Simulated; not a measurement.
## PtSe2 (Sudovikovite): optical spectrum from first principles

Aim: the dielectric function of PtSe2 (Sudovikovite), and the optical constants that follow from it. The cell comes from an older database entry, whose edges can differ from later determinations, mostly by under a per cent.

Program: an electronic-structure code. Level of theory: DFT, PBE, plane-wave PAW, default files, scalar-relativistic, independent-particle optical response without local fields. Results are calculated unless marked as measured.

The database entry behind the starting cell has ideal inner coordinates that were not refined, so it need not match the best structure at ambient conditions.

**1. Starting point**

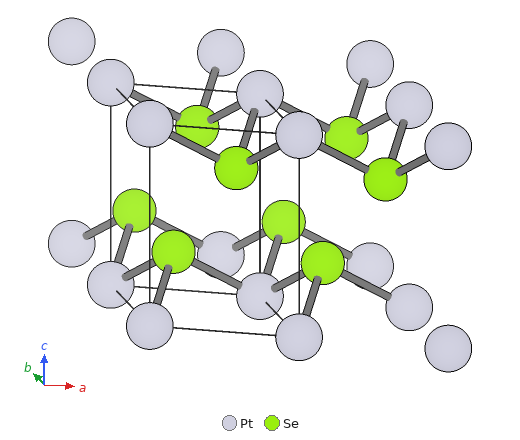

The starting structure, seen slightly off an axis (platinum light grey, selenium green). 2×2×1 cells are drawn. Bonds to atoms that aren't drawn are left out. Some periodic images of atoms are drawn too.

**2. Ground state and bands**

The self-consistent density comes first; it also tells whether there is a gap, which decides the occupations and the need for a Drude term.

This step: DFT, PBE, plane-wave PAW, default files, scalar-relativistic, ground state.

input.yaml

```yaml
crystal:
  lattice:
    - [3.724, 0.0, 0.0]
    - [-1.862, 3.2250786037, 0.0]
    - [0.0, 0.0, 5.062]
  atoms:
    - { symbol: Pt, position: [0.0, 0.0, 0.0] }
    - { symbol: Se, position: [0.6666666667, 0.3333333333, 0.75] }
    - { symbol: Se, position: [0.3333333333, 0.6666666667, 0.25] }
kpoints:
  mp_grid: { grid: [7, 7, 5] }
  band_path:
    path:
      - [[0.0, 0.0, 0.0], [0.5, 0.0, 0.0], [0.33333333, 0.33333333, 0.0], [0.0, 0.0, 0.0], [0.0, 0.0, 0.5], [0.5, 0.0, 0.5], [0.33333333, 0.33333333, 0.5], [0.0, 0.0, 0.5]]
      - [[0.5, 0.0, 0.5], [0.5, 0.0, 0.0]]
      - [[0.33333333, 0.33333333, 0.0], [0.33333333, 0.33333333, 0.5]]
    npoints: 6
scf:
  occupations: { method: fermi_dirac, width: 0.05 }
  n_extra_bands: 7
hamiltonian:
  xc: pbe
  pseudopotentials: { kind: paw }
output:
  forces: true
  stress: true
  populations: true
  write_bands: true
  write_density: true
  write_potential: true
  elf: true
  volumetric_format: npy
```

Run with:

```bash
$ dft run input.yaml --threads 4 --pin off --max-ram 8192MiB --backend cpu --events-out ev --progress --plain --runs-dir out
```

Numbers of over 12 decimals in the logs are rounded to 6 here.

What it wrote:

```text
scf.n_extra_bands = 7 over 25 filled bands (N_el = 50.0): the run solves 32 bands
Engine: dft, x86_64-unknown-linux-gnu
Pseudopotentials: kind: paw
Pseudopotential: Pt, paw, valence charge 18, recommended cutoff 420 eV (normal), Pt.paw
Pseudopotential: Se, paw, valence charge 16, recommended cutoff 420 eV (normal), Se.paw
Functional definition: PBE
  parameter kappa = 0.804
  parameter beta = 0.066725
  exchange = pbe_x(kappa = kappa, mu = beta*pi^2/3)
  correlation = pbe_c(beta = beta)
Crystal: 3 atoms, lattice volume = 60.796 Å³
Basis set: ecut = 420 eV, 1205 PW (Γ), exchange–correlation on 50×50×72 points (8 copies of the dense FFT grid, shifted against one another)
Bands: 32, of which v1, the nominal top of the filled ones, is band 25 counted from 1 (24 counted from 0)
Symmetry: 12 space group operations
Space group: P-3m1 (ITA 164), of the structure as read, at distance tolerance 3.9e-5 Å
k-points: 32 of 245
Non-local potential: Pt, projectors of the file, l = 0: 3, l = 1: 2, l = 2: 2, l = 3: 1
Non-local potential: Se, projectors of the file, l = 0: 2, l = 1: 2, l = 2: 3, l = 3: 1
PAW form: soft (Blöchl's): semilocal exchange-correlation on the pseudo side does not see the compensation charge
PAW one-centre angular grid: Pt, 590 points (default); XC on 64 Gauss nodes
PAW one-centre angular grid: Se, 590 points (default); XC on 64 Gauss nodes
Initial density: superposition of atomic densities (neutral atoms: chi_scale 0, normalization atom), corrected by the library's trained network
Initial wavefunctions: pseudopotential atomic-orbital guess
Functional: x = pbe(κ = 0.804, μ = 0.219515), c = pbe(β = 0.066725)
SCF iter   1: F=—  HF=-23462.255705 eV  |F-HF|=—  |Δ(HF+E_count)|=         —  Δρ=2.56e-3  dr2=2.83e-3  ethr=1.77e-3  ⟨swp⟩=5.9  Hψ=4166  notcnv=0
preconditioner: auto → LDOS  [insulator: Δε(μ)=0.339 eV  Ē_g=11.540 eV  σ=0.050 eV  W_gap=0.66  n_scr=22 (ndim 8)  ℏωp=22.3 eV  f_vac=0.035  D(μ)=0.88/eV (n_scr^D=2)  ε∞_Penn≈4.7  β→1.0]
SCF iter   2: F=—  HF=-23462.257429 eV  |F-HF|=—  |Δ(HF+E_count)|=   1.72e-3  Δρ=9.46e-4  dr2=6.68e-4  ethr=5.66e-6  ⟨swp⟩=2.0  Hψ=1806  notcnv=0  defer=32
SCF iter   3: F=—  HF=-23462.257289 eV  |F-HF|=—  |Δ(HF+E_count)|=   1.39e-4  Δρ=2.10e-4  dr2=3.29e-5  ethr=1.34e-6  ⟨swp⟩=2.7  Hψ=1739  notcnv=0  defer=32
SCF iter   4: F=—  HF=-23462.257268 eV  |F-HF|=—  |Δ(HF+E_count)|=   2.08e-5  Δρ=4.58e-5  dr2=1.75e-6  ethr=6.58e-8  ⟨swp⟩=2.9  Hψ=1778  notcnv=0  defer=32
iter 5 did not close the SCF: its close was put off for the readings that it lacked (scf_convergence_deferred on its scf_iter line)
SCF iter   5: F=-23462.257269 eV  HF=-23462.257269 eV  |F-HF|=4.19e-9  |Δ(HF+E_count)|=   3.93e-7  Δρ=1.06e-5  dr2=7.84e-8  ethr=3.51e-9  ⟨swp⟩=2.0  Hψ=1297  notcnv=0  defer=32
SCF iter   6: F=-23462.257269 eV  HF=-23462.257269 eV  |F-HF|=5.20e-9  |Δ(HF+E_count)|=   4.66e-8  Δρ=2.46e-6  dr2=2.40e-9  ethr=1.57e-10  ⟨swp⟩=8.9  Hψ=6499  notcnv=0
SCF 1 converged in 6 iterations: F = -23462.257269 eV  dr2 = 2.40e-9
  greatest PAW one-centre occupation: 1.000 electrons in one spin orbital (limit 2), on the Pt atom at site 0 (counted from 0), in its partial waves of l = 0
NSCF: frozen V_eff on 57 k-points
SCF converged after 6 iterations
Free energy (F): -23462.257269 eV
Harris-Foulkes:  -23462.257269 eV  (|F-HF|=5.20e-9)
Internal energy: -23462.250140 eV  (E = F + TS)
E sigma→0 (E₀):  -23462.253704 eV
Entropy (-TS):   -0.007129 eV (-2.376 meV/atom)
Fermi energy:    13.343517 eV
--- Per-component energies (eV) ---
  E_band       = -958.447035
  E_kinetic    = 876.364747
  E_local      = -6791.646112  (includes V_loc(G=0)·N_el)
  E_nonlocal   = -990.467209
  E_hartree    = 3150.768433
  E_xc         = -471.378908
  E_vxc        = -500.856180  (∫ρ·V_xc dr)
  E_paw        = -13277.954743  (= ΣΔE_a)
  E_vpaw       = 146.624033  (= ΣTr[D̂ρ^β])
  E_aug_tail   = -0.000985  (compensation charges beyond the density's cutoff)
  E_ewald      = -5957.935364
  E_smearing   = -0.007129  (= −TS)
  E_closure    = 0.000000  (closes the sum)
  Σ components = -23462.257269   (vs F -23462.257269, Δ=0.00e0)
--- Forces (eV/Å), atoms counted from 1 ---
  atom   1  Pt    -0.00000000     0.00000000     0.00000000
  atom   2  Se     0.00000000    -0.00000000    -0.60612840
  atom   3  Se    -0.00000000     0.00000000     0.60612840
  max |Σ_I F_I| component: 3.47e-18 eV/Å
--- Stress (GPa, compression-positive) ---
        7.939849      -0.000000       0.000000
       -0.000000       7.939849       0.000000
       -0.000000       0.000000       6.036945
  P = ⅓ Tr σ = 7.3055 GPa (73.055 kbar)
--- Band table (eV; the first three rows and the last of 32) ---
  k-point 0: bands = [... 21 lower, 10.7271, 12.2390, 12.2390, 13.7122, 14.7791, 14.7791, 16.9259, 17.5296, ... 3 higher]
  k-point 1: bands = [... 21 lower, 10.6910, 12.0731, 12.0731, 12.8689, 15.0681, 15.0681, 17.2354, 18.3670, ... 3 higher]
  k-point 2: bands = [... 21 lower, 10.4664, 11.7550, 11.8413, 11.8413, 15.5409, 15.5409, 17.9537, 19.4754, ... 3 higher]
  k-point 31: bands = [... 21 lower, 9.6742, 9.7311, 10.6718, 11.0651, 14.7730, 15.2692, 19.3417, 20.1941, ... 3 higher]
--- Löwdin populations: 3 sites ---
  site symbol       q [e]
     0     Pt     17.4816
     1     Se     16.1550
     2     Se     16.1550
  spilling = 0.004167 (of n_electrons = 50.000000)
```

Run time: 1 s. Hardware: 4 threads of Intel Xeon 6975P-C (Granite Rapids), shared host; peak memory 0.46 GiB; 3.3 s of CPU time.

In the SCF lines HF is the Harris–Foulkes energy and dr2 the Hartree energy of the density residual, in eV; the loop may stop once dr2 is under the threshold and the program's other checks hold. Hψ counts applications of the Hamiltonian.

Numbers from this step:

```
free energy         : -23462.2573 eV
Fermi energy        : 13.34 eV
electrons           : 50
symmetry operations : 12
pressure            : 7.306 GPa
volume              : 60.80 Å³
gap on the path     : 0 eV
```

There are states at the Fermi level within the smearing, so the occupations stay smeared and the carriers get a Drude term. The cell is left with a pressure of 7.3 GPa and forces up to 0.61 eV/Å, as it stands unrelaxed at this level.

Electronic bands along the path, in eV, zero at the Fermi level; # counts the bands kept:

```
    point     #6     #7     #8     #9   #10   #11   #12   #13
        Γ  -2.62  -1.10  -1.10   0.37  1.44  1.44  3.58  4.19
        M  -3.58  -3.54  -3.46  -3.01  0.65  2.33  4.77  5.81
        K  -3.82  -2.72  -1.88  -1.88  0.00  0.00  4.04  7.59
        Γ  -2.62  -1.10  -1.10   0.37  1.44  1.44  3.58  4.19
        A  -2.98  -1.75  -1.54  -1.54  2.28  2.28  4.78  6.31
        L  -3.56  -3.26  -2.89  -1.42  0.97  1.51  4.54  4.76
        H  -4.22  -3.71  -2.55  -2.55  1.98  1.98  6.52  7.27
        A  -2.98  -1.75  -1.54  -1.54  2.28  2.28  4.78  6.31
jump to L  -3.56  -3.26  -2.89  -1.42  0.97  1.51  4.54  4.76
        M  -3.58  -3.54  -3.46  -3.01  0.65  2.33  4.77  5.81
jump to K  -3.82  -2.72  -1.88  -1.88  0.00  0.00  4.04  7.59
        H  -4.22  -3.71  -2.55  -2.55  1.98  1.98  6.52  7.27
```

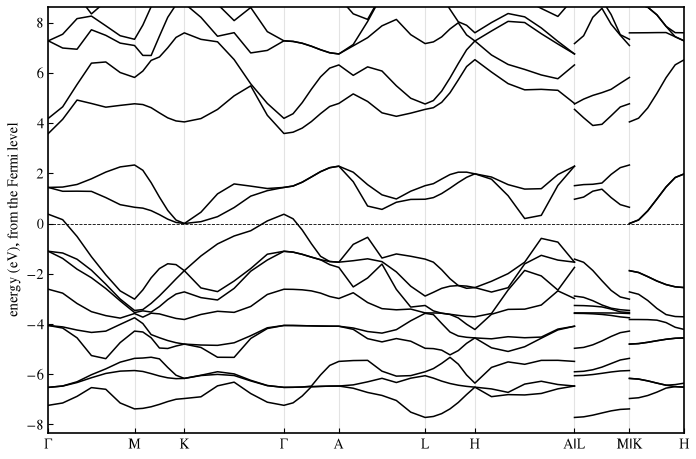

Electronic bands along the path.

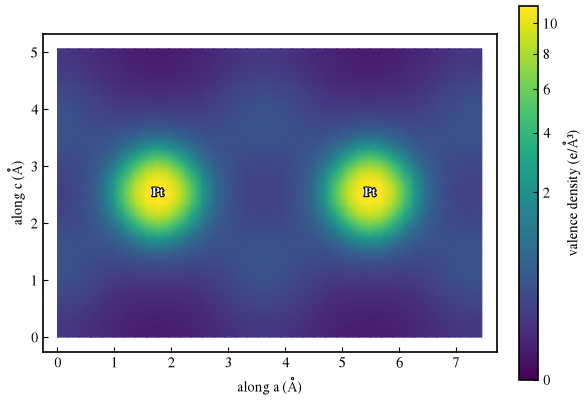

Valence density in the ac plane at fractional y = 0.000, with atoms of Pt within 0.2 Å of it. It is the smooth field of the valence electrons, not physical close to the nuclei. The map starts off the cell's origin, so that atoms lie inside it. The colour scale is stretched toward low values.

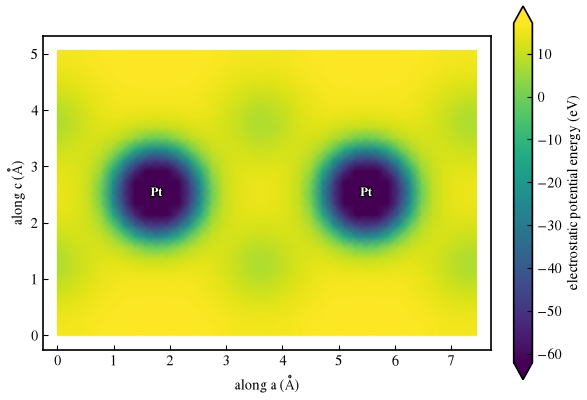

Electrostatic potential energy in the ac plane at fractional y = 0.000, with atoms of Pt within 0.2 Å of it. With pseudopotentials it is smooth inside the atoms' cores, unlike the true potential. The map starts off the cell's origin, so that atoms lie inside it.

**3. Spectrum**

The spectrum is a sum over vertical transitions between filled and empty bands at the fixed density, so many empty bands are needed.

This step: DFT, PBE, plane-wave PAW, default files, scalar-relativistic, independent-particle optical response without local fields.

input.yaml, the sections that differ from step 2:

```yaml
kpoints:
  mp_grid: { grid: [9, 9, 6] }
scf:
  occupations: { method: fermi_dirac, width: 0.05 }
output:
  optics:
    e_range: [0, 20]
    de: 0.05
    sigma: 0.1
    drude_damping: 0.03
    nscf_kmesh: { grid: [12, 12, 7] }
    bands: { spectra_wanted_up_to: 20 }
# crystal, hamiltonian: as in step 2
```

What it wrote:

```text
[...]
Crystal: 3 atoms, lattice volume = 60.796 Å³
Basis set: ecut = 420 eV, 1205 PW (Γ)
Bands: 30, of which v1, the nominal top of the filled ones, is band 25 counted from 1 (24 counted from 0)
Symmetry: 12 space group operations
[...]
k-points: 62 of 486
[...]
SCF iter   1: F=—  HF=-23462.254029 eV  |F-HF|=—  |Δ(HF+E_count)|=         —  Δρ=2.93e-3  dr2=4.02e-3  ethr=1.77e-3  ⟨swp⟩=5.9  Hψ=7250  notcnv=0
[...]
SCF iter   9: F=-23462.255634 eV  HF=-23462.255634 eV  |F-HF|=0.00e0  |Δ(HF+E_count)|=  1.82e-11  Δρ=4.86e-8  dr2=1.01e-12  ethr=1.00e-12  ⟨swp⟩=3.5  Hψ=4709  notcnv=0
SCF 1 converged in 9 iterations: F = -23462.255634 eV  dr2 = 1.01e-12
[...]
NSCF: frozen V_eff on 112 k-points
output.optics: what the bands over the 61 summed would add to eps1, eps2 and the energy-loss function is held between a lower and an upper bound (6 Lanczos steps). eps1, eps2 and their loss function (loss_summed_bands) are given on every row as the summed bands alone make them. Along an axis, on a row where the two bounds hold the loss function to about 1 % of the greater of itself and 0.5 % of |1/eps|, its cell (loss_completed) is given, with the completed eps1 and eps2 that it is formed of (a cell that is left empty reads nan in the table and null in the record). The two bounds hold it so along every axis on all 400 rows up to 20.000 eV. [rest of the remark cut]
SCF converged after 9 iterations
Free energy (F): -23462.255634 eV
[...]
Internal energy: -23462.250189 eV  (E = F + TS)
E sigma→0 (E₀):  -23462.252911 eV
Entropy (-TS):   -0.005445 eV (-1.815 meV/atom)
Fermi energy:    13.358663 eV
[...]
--- Band table (eV; the first three rows and the last of 62) ---
  k-point 0: bands = [... 21 lower, 10.7238, 12.2401, 12.2401, 13.7175, 14.7788, 14.7788, 16.9275, 17.5306, ... 1 higher]
  k-point 1: bands = [... 21 lower, 10.7013, 12.1179, 12.1179, 13.0886, 14.9884, 14.9884, 17.1426, 18.1581, ... 1 higher]
  k-point 2: bands = [... 21 lower, 10.5739, 11.9032, 11.9032, 12.0405, 15.4067, 15.4067, 17.7186, 19.1813, ... 1 higher]
  k-point 61: bands = [... 21 lower, 9.1252, 9.6247, 10.7910, 10.7910, 15.3229, 15.3229, 19.8659, 20.6118, ... 1 higher]
```

The job ended after 2.5 min (4 threads; peak memory 1.6 GiB; 9.8 min of CPU time).

This step gave:

| Property | Result |
| --- | --- |
| main peak of the optical conductivity above 1 eV, first axis | 1.278 eV |
| Drude plasma energy, first axis | 2.071 eV |
| bands summed | 61 |
| spectra valid up to | 30.80 eV |
| program's estimate of the k-sum error in Im epsilon | 0.04 % |
| electrons in the f-sum | 26.03 |

The Im ε has structure finer than the step of the table below, so its rows give means over 1 eV, whole bins alone (the curve runs from 0.3 to 20 eV). Peaks (eV: height): E ∥ x or y 1.2: 51.5; E ∥ z 1.1: 30.8, 2.7: 19.3, 5.0: 11.7.

Table of Im ε by photon energy; means over each step:

```
photon energy (eV)  E ∥ x or y  E ∥ z
                 1        28.8   20.6
                 2        27.2   13.5
                 3        18.0   14.4
                 4        6.93   4.92
                 5        5.36   7.97
                 6        6.84   7.13
                 7        7.34   4.59
                 8        5.04   3.82
                 9        2.78   3.32
                10        2.86   3.71
                11        3.83   4.70
                12        3.87   3.40
                13        2.59   3.05
                14        2.03   2.43
                15        1.79   2.17
                16        1.25   1.64
                17        1.02   1.17
                18       0.899   1.08
                19       0.686  0.987
```

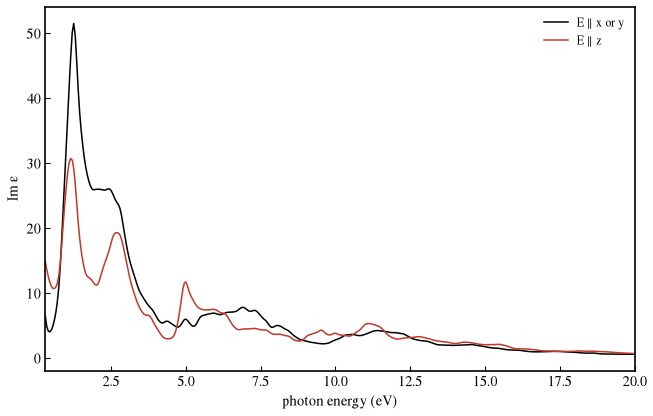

Im ε, plotted against photon energy.

The Re ε by photon energy:

```
photon energy (eV)  E ∥ x or y   E ∥ z
                 1        46.3    23.7
                 2        6.43    8.11
                 3       -7.87   -2.86
                 4       -3.57  -0.315
                 5       0.788    3.63
                 6        1.18   0.158
                 7      -0.498  0.0958
                 8       -1.55   0.137
                 9       -1.27    1.69
                10       0.747   0.800
                11       0.498    1.11
                12      -0.889  -0.799
                13       -1.37  -0.804
                14      -0.867  -0.618
                15       -1.11  -0.719
                16      -0.853  -0.957
                17      -0.482  -0.598
                18      -0.490  -0.251
                19      -0.314  -0.344
                20      -0.132  -0.249
```

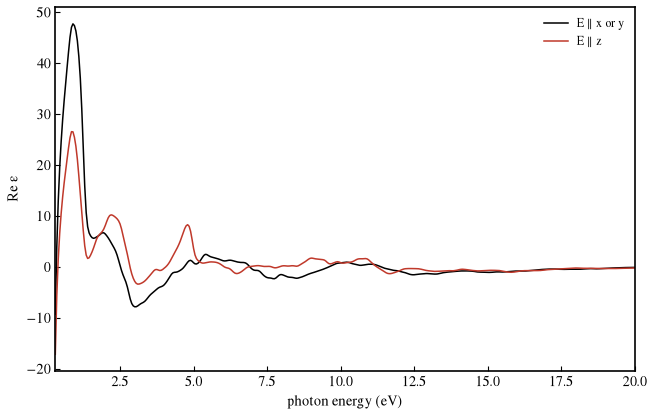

Re ε against photon energy.

[end of part 1 of 2]

[Logs are printed without paths, hosts, clocks, repeated set-up lines and the standing remarks that a program may print on its own settings, such as how far it seeks lower states.]

[Hosts, paths, dates, database ids (printed as entryN), source tags and the programs' standing remarks are cut or masked in the printed files.]
